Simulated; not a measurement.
# Quasiparticle gap of SnH2C (chair-type functionalised monolayer), part 2 of 2

Aim: the quasiparticle gap of SnH2C (chair-type functionalised monolayer), starting from PBE.

PBE, then G0W0 on it, plane waves, PAW. Known limits of the many-body steps: not at the basis limit; coarse mesh for a sheet; no spin-orbit coupling.

So far. Step 3 (The PBE band structure): The gap is direct, at Γ.

### 4. The quasiparticle correction

Now the one-shot GW correction: screening in the RPA, then the self-energy of the levels asked for. This step takes PAW set soft_1 files.

This step: G0W0 on PBE, plane waves, PAW; PAW set soft_1.

The input, input.yaml:

```yaml
crystal:
  lattice:
    - [3.6052135561, 0.0, 0.0]
    - [-1.8026067781, 3.1222065257, 0.0]
    - [0.0, 0.0, 30.2]
  atoms:
    - { symbol: C, position: [0.3333333333, 0.6666666667, 0.5214790811] }
    - { symbol: Sn, position: [0.6666666667, 0.3333333333, 0.4994250545] }
    - { symbol: H, position: [0.3333333333, 0.6666666667, 0.5579564169] }
    - { symbol: H, position: [0.6666666667, 0.3333333333, 0.4420435831] }
  periodic: [true, true, false]
kpoints:
  mp_grid: { grid: [6, 6, 1] }
hamiltonian:
  xc: pbe
  pseudopotentials: { kind: paw, paw: { folder: soft_1 } }
scf:
  occupations: { method: fixed }
  convergence: { dr2_threshold: 1.0e-10 }
gw:
  n_empty_bands: 659
  ecut_chi: 90.0
  qp_bands: [v2, c2]
  qp_kpoints: band_edges
  screening: { model: contour_deformation }
```

On the command line:

```
dft run input.yaml --threads 4 --pin off --max-ram 17510MiB --backend cpu --events-out ev --progress --plain --runs-dir out
```

Numbers of over 12 decimals in the logs are rounded to 6 here.

The log of the run:

```text
[...]
Crystal: 4 atoms, lattice volume = 339.938 Å³
Basis set: ecut = 420 eV, 6557 PW (Γ)
Bands: 14, of which v1, the nominal top of the filled ones, is band 10 counted from 1 (9 counted from 0)
Symmetry: 6 space group operations
[...]
k-points: 7 of 36 (time reversal used)
[...]
SCF iter   1: F=—  HF=-6308.274673 eV  |F-HF|=—  |Δ(HF+E_count)|=         —  Δρ=4.23e-2  dr2=9.15e0  ethr=3.10e-3  ⟨swp⟩=6.7  Hψ=600  notcnv=0  defer=11
[...]
SCF iter  12: F=-6305.628096 eV  HF=-6305.628096 eV  |F-HF|=1.64e-11  |Δ(HF+E_count)|=  2.91e-11  Δρ=3.04e-8  dr2=8.12e-12  ethr=1.00e-12  ⟨swp⟩=3.0  Hψ=210  notcnv=0
SCF 1 converged in 12 iterations: F = -6305.628096 eV  dr2 = 8.12e-12
[...]
G₀W₀ screening: q 1/7
[... further progress lines ...]
SCF converged after 12 iterations
Free energy (F): -6305.628096 eV
[...]
Internal energy: -6305.628096 eV  (E = F + TS)
E sigma→0 (E₀):  -6305.628096 eV
Fermi energy:    -4.908691 eV
[...]
--- Band table (eV; the first three rows and the last of 7) ---
  k-point 0: bands = [... 6 lower, -11.6384, -7.2255, -4.9087, -4.9087, -2.7496, -1.0759 (-1.0777°), -0.3094, -0.0972]
  k-point 1: bands = [... 6 lower, -11.4990, -7.2448, -6.5981, -5.3749, -1.6450 (-1.6450°), -0.6229 (-0.6245°), 0.0511, 0.1823]
  k-point 2: bands = [... 6 lower, -11.4218, -8.6963, -7.1566, -6.1307, -1.4752, 0.0188 (0.0188°), 0.3726, 1.2735]
  k-point 6: bands = [... 6 lower, -11.6434, -8.8273, -8.5147, -7.1683, -0.0971, 0.8182, 1.0334, 1.7838]
  ° read free of the cell's end (the report's vacuum.weakly_bound_levels)
--- G₀W₀: contour deformation, 6 samples at zero and on the imaginary axis and 2 off it, 36 q-points, 659 empty bands' worth ---
  eigenvalues of the whole cell's RPA ε∞ on this k-mesh (on a slab, of 1 + 4πα/V) = 1.1124, 1.9344, 1.9344; static W/v taken at q = 0 is 0.678948
  gw.qp_kpoints: band_edges: 4 of 7 stored k-points solved, in 1 pass; an edge of the gap read off the rows below is read off those points alone
    valence top: of the k-points left out ik 4 came nearest to being solved in a further pass, in band 10 (counted from 1, as in the quasiparticle table): it holds the edge there only if its correction is more favourable than any solved in that band by at least 1.518 eV; those differ by 0.168 eV
    conduction bottom: of the k-points left out ik 4 came nearest to being solved in a further pass, in band 12 (counted from 1, as in the quasiparticle table): it holds the edge there only if its correction is more favourable than any solved in that band by at least 2.281 eV; those differ by 0.516 eV
    ik  band        ε_KS         Σx   Σc(E_QP)       V_xc       Z   E_QP_lin       E_QP  E_QP is
     0     9     -4.9087   -17.8277     1.3513   -15.7502  0.7517    -5.6499    -5.6349  root
     0    10     -4.9087   -17.8277     1.3513   -15.7502  0.7517    -5.6499    -5.6349  root
     0    11     -2.7496    -8.2845    -3.0331   -12.1055  0.7895    -1.9448    -1.9618  root
     0    12     -1.0759    -2.0455    -1.5375    -3.9578  0.8745    -0.6979    -0.7012  root
     1     9     -6.5981   -17.0816     1.7890   -14.3683  0.7433    -7.5548    -7.5224  root
     1    10     -5.3749   -17.6206     1.5002   -15.3368  0.7498    -6.1773    -6.1584  root
     1    11     -1.6450    -6.5098    -2.9170   -10.1909  0.7974    -0.8641    -0.8810  root
     1    12     -0.6229    -3.6252    -2.0215    -6.1994  0.8483    -0.0630    -0.0701  root
     2     9     -7.1566   -16.6340     2.3441   -12.9402  0.7453    -8.5883    -8.5063  root
     2    10     -6.1307   -17.3989     1.7744   -14.7598  0.7451    -7.0206    -6.9954  root
     2    11     -1.4752    -7.1852    -3.3321   -11.2756  0.7904    -0.6996    -0.7168  root
     2    12      0.0188    -4.9846    -3.0812    -8.9006  0.8031     0.8751     0.8536  root
     3     9     -7.2339   -16.5062     2.3119   -12.8333  0.7444    -8.6790    -8.5948  root
     3    10     -6.4526   -17.3186     1.8924   -14.5321  0.7429    -7.3743    -7.3466  root
     3    11     -1.6272    -7.6752    -3.3641   -11.7980  0.7861    -0.8513    -0.8685  root
     3    12     -0.1101    -5.8593    -3.4304   -10.1806  0.7908     0.8072     0.7808  root
```

The job ended after 8.1 min (4 threads of Arm Neoverse V1, shared host; peak memory 7.6 GiB; 32 min of CPU time).

Numbers from this step:

| Quantity | Value |
| --- | --- |
| bands summed | 669 |
| plane waves in the screening matrix | 665 |
| q-points in the mesh | 36 |
| G0W0 gap on the mesh | 3.673 eV |
| k of the valence top | 0, 0, 0 |
| k of the conduction bottom | 0, 0, 0 |
| starting gap on the mesh | 2.159 eV |
| Z at the valence top | 0.7517 |
| Z at the conduction bottom | 0.7895 |
| least direct G0W0 gap on the computed points | 3.673 eV |

The gap on the mesh goes from 2.16 eV to 3.67 eV, a correction of +1.51 eV. Between the two edge states, bare exchange in place of the xc potential would open the gap by 5.90 eV, and correlation takes back 4.38 eV.

Limits: finite bands, cutoff and mesh; coarse mesh for a sheet; no spin-orbit coupling. v1 is the top filled band, c1 the lowest empty one. The levels before and after the correction (eV, zero at the valence-band top of each column):

|  | conduction bottom | valence top |
| --- | --- | --- |
| Kohn-Sham | 2.16 | 0.00 |
| G0W0 | 3.67 | 0.00 |

|  | level | occupation | energy (eV) |
| --- | --- | --- | --- |
| Kohn-Sham | Γ v2-v1 | 2 | 0.000 |
| Kohn-Sham | Γ c1 | 0 | 2.159 |
| Kohn-Sham | Γ c2 | 0 | 3.833 |
| G0W0 | Γ v2-v1 | 2 | 0.000 |
| G0W0 | Γ c1 | 0 | 3.673 |
| G0W0 | Γ c2 | 0 | 4.934 |

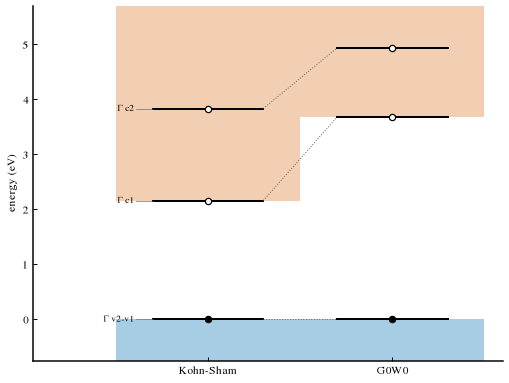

Levels before and after the correction. Shaded: valence and conduction bands. Filled marks are occupied levels, open marks empty ones.

The parts of the quasiparticle energy at the two band edges (eV; QP = start + Σx + Σc − Vxc):

| run | edge | start | Σx | Σc | Vxc | Z | QP |
| --- | --- | --- | --- | --- | --- | --- | --- |
| G0W0 | valence top | -4.91 | -17.83 | 1.35 | -15.75 | 0.75 | -5.63 |
| G0W0 | conduction bottom | -2.75 | -8.28 | -3.03 | -12.11 | 0.79 | -1.96 |

### 5. What spin-orbit coupling does to the gap

The many-body steps leave out spin-orbit coupling, so its effect is taken from a two-component run, with twice the bands.

This step: DFT, PBE with spin-orbit coupling, plane waves, PAW; PAW set soft_1.

The input, input.yaml:

```yaml
crystal:
  lattice:
    - [3.6052135561, 0.0, 0.0]
    - [-1.8026067781, 3.1222065257, 0.0]
    - [0.0, 0.0, 30.2]
  atoms:
    - { symbol: C, position: [0.3333333333, 0.6666666667, 0.5214790811] }
    - { symbol: Sn, position: [0.6666666667, 0.3333333333, 0.4994250545] }
    - { symbol: H, position: [0.3333333333, 0.6666666667, 0.5579564169] }
    - { symbol: H, position: [0.6666666667, 0.3333333333, 0.4420435831] }
  periodic: [true, true, false]
kpoints:
  mp_grid: { grid: [9, 9, 1] }
  band_path:
    path:
      - [0, 0, 0]
      - [0.5, 0, 0]
      - [0.3333333333333, 0.3333333333333, 0]
      - [0, 0, 0]
    npoints: 10
hamiltonian:
  xc: pbe
  pseudopotentials: { kind: paw_fr, paw: { folder: soft_1 } }
scf:
  occupations: { method: fixed }
  n_extra_bands: 10
magnetization:
  noncollinear: true
  spin_orbit: true
output:
  eigenvalues: true
  forces: true
  stress: true
```

The log of the run:

```text
[...]
non-collinear run that drives no moment, with spin-orbit: no starting moment large enough to seed its density (crystal.atoms[].spin), no starting occupations that ask for one, no magnetisation constraint and no magnetic field, so the semilocal B_xc is pinned to zero
Crystal: 4 atoms, lattice volume = 339.938 Å³
Basis set: ecut = 420 eV, 6557 PW (Γ), exchange–correlation on 50×50×432 points (8 copies of the dense FFT grid, shifted against one another)
Bands: 30, of which v1, the nominal top of the filled ones, is band 20 counted from 1 (19 counted from 0)
Symmetry: 6 space group operations + 6 with time reversal
[...]
k-points: 12 of 81 (time reversal used)
Projection manifold: j_resolved (fully-relativistic pseudo-atomic orbitals)
[...]
SCF iter   1: F=—  HF=-6310.409367 eV  |F-HF|=—  |Δ(HF+E_count)|=         —  Δρ=4.23e-2  dr2=9.17e0  dr2_m=0.00e0 (ungated)  ethr=3.10e-3  |M|=0.00e0 ∫|m|=0.00e0 μB  |m|>n=0.0e0 m-floor=0.0e0 τ_xc=0.0e0  β_m=0.30  ⟨swp⟩=7.6  Hψ=1975  notcnv=0  defer=72
[...]
SCF iter   9: F=-6307.778466 eV  HF=-6307.778466 eV  |F-HF|=1.16e-8  |Δ(HF+E_count)|=   4.13e-7  Δρ=2.51e-6  dr2=2.18e-8  dr2_m=0.00e0 (ungated)  ethr=5.00e-10  |M|=0.00e0 ∫|m|=0.00e0 μB  |m|>n=0.0e0 m-floor=0.0e0 τ_xc=0.0e0  ⟨swp⟩=34.6  Hψ=4559  notcnv=0
SCF 1 converged in 9 iterations: F = -6307.778466 eV  dr2 = 2.18e-8
[...]
SCF converged after 9 iterations
Magnetization: |M| = 0.0000 μB,  M = (+0.0000, +0.0000, +0.0000) μB
Absolute magnetization: 0.0000 μB (∫|m|)
  site 0: m = (+0.0000, +0.0000, +0.0000) μB, |m| = 0.0000 μB  (R = 0.45 Å)
  site 1: m = (+0.0000, +0.0000, +0.0000) μB, |m| = 0.0000 μB  (R = 0.71 Å)
  site 2: m = (+0.0000, +0.0000, +0.0000) μB, |m| = 0.0000 μB  (R = 0.45 Å)
  site 3: m = (+0.0000, +0.0000, +0.0000) μB, |m| = 0.0000 μB  (R = 0.71 Å)
Free energy (F): -6307.778466 eV
[...]
Internal energy: -6307.778466 eV  (E = F + TS)
E sigma→0 (E₀):  -6307.778466 eV
Fermi energy:    -4.873213 eV
[...]
--- Forces (eV/Å), atoms counted from 1 ---
  atom   1  C      0.00000000     0.00000000    -0.00459622
  atom   2  Sn    -0.00000000    -0.00000000    -0.00461549
  atom   3  H     -0.00000000    -0.00000000     0.00005220
  atom   4  H      0.00000000     0.00000000     0.00925789
  max |Σ_I F_I| component: 9.84e-5 eV/Å
--- 2D stress c σ (N/m, compression-positive) ---
       -0.017947      -0.000000       0.000000
        0.000000      -0.017947       0.000000
        0.000000       0.000000       0.000000
  P = ½ c Tr σ = -0.0179 N/m
--- Band table (eV; the first three rows and the last of 12) ---
  k-point 0: bands = [... 16 lower, -4.9655, -4.9655, -4.8732, -4.8732, -2.7505, -2.7505, -1.0772 (-1.0788°), -1.0772 (-1.0788°), ... 6 higher]
  k-point 1: bands = [... 16 lower, -5.9279, -5.8262, -5.1482, -5.1376, -2.0719 (-2.0719°), -2.0341 (-2.0341°), -0.8562 (-0.8579°), -0.8536 (-0.8554°), ... 6 higher]
  k-point 2: bands = [... 16 lower, -7.0963, -7.0230, -5.6532, -5.6440, -1.4245 (-1.4245°), -1.4083 (-1.4083°), -0.4018 (-0.4024°), -0.3999 (-0.4006°), ... 6 higher]
  k-point 11: bands = [... 16 lower, -8.6313, -8.4248, -7.1717, -7.1630, -0.1241, -0.0702, 0.8112, 0.8192, ... 6 higher]
  ° read free of the cell's end (the report's vacuum.weakly_bound_levels)
```

Run time: 28 s. Hardware: 4 threads; peak memory 1.2 GiB.

This step gave:

```
filled bands                    : 20
gap                             : 2.123 eV
valence top at                  : Γ
conduction bottom at            : Γ
least direct gap                : 2.123 eV
cell height                     : 30.20 Å
thickness between outer atoms   : 3.501 Å
ionisation potential (top face) : 4.176 eV
electron affinity (top face)    : 2.053 eV
```

The gap stands −0.04 eV against PBE.

With spin-orbit coupling the PBE gap goes from 2.159 eV to 2.123 eV, a change of −0.036 eV, read at the same corners and edge points and on the mesh. Added to the G0W0 gap, 3.673 eV, it gives 3.637 eV.

### 6. Outcome

```yaml
pbe_gap: 2.16 eV, direct
g0w0_gap_on_the_mesh: 3.67 eV, from k = Γ to k = Γ
with_the_spin_orbit_change: 3.64 eV
gw_settings: 6×6×1 mesh, 659 empty bands, screening to 90 eV, PAW set soft_1 files
known_limits: not at the basis limit; coarse mesh for a sheet
```

In words: The correction moves the gap on the mesh from 2.16 eV to 3.67 eV (+1.51 eV): the valence edge shifts by −0.73 eV and the conduction edge by +0.79 eV on the run's own scale; in a sheet such absolute shifts are far from their band limit. Z is 0.75 and 0.79 at the edges, as usual for well-defined quasiparticles. The GW step took 8.1 min, about 118 times the 4.1 s of the PBE step. The run is at finite bands, cutoff and mesh; with a second rung (316 bands and 54 eV gave 3.52 eV, 669 bands and 90 eV 3.67 eV), a line in one over the bands estimates the limit at 3.81 eV on this mesh. The mesh in the plane is coarse for a sheet; gap and any exciton binding can still move on denser ones.

[Paths, hosts, dates, memory and timing lines, banners, echoed tables and standing remarks are left out of the program output.]

[Logs are printed without paths, hosts, clocks, repeated set-up lines and the standing remarks that a program may print on its own settings, such as how far it seeks lower states.]

[Runs of the session that timed out or met a known fault of the program may be left out.]

[Cells called generated may have been cut or substituted from an entry of the Crystallography Open Database or the Materials Project.]

[Hosts, paths, dates, database ids (printed as entryN), source tags and the programs' standing remarks are cut or masked in the printed files.]
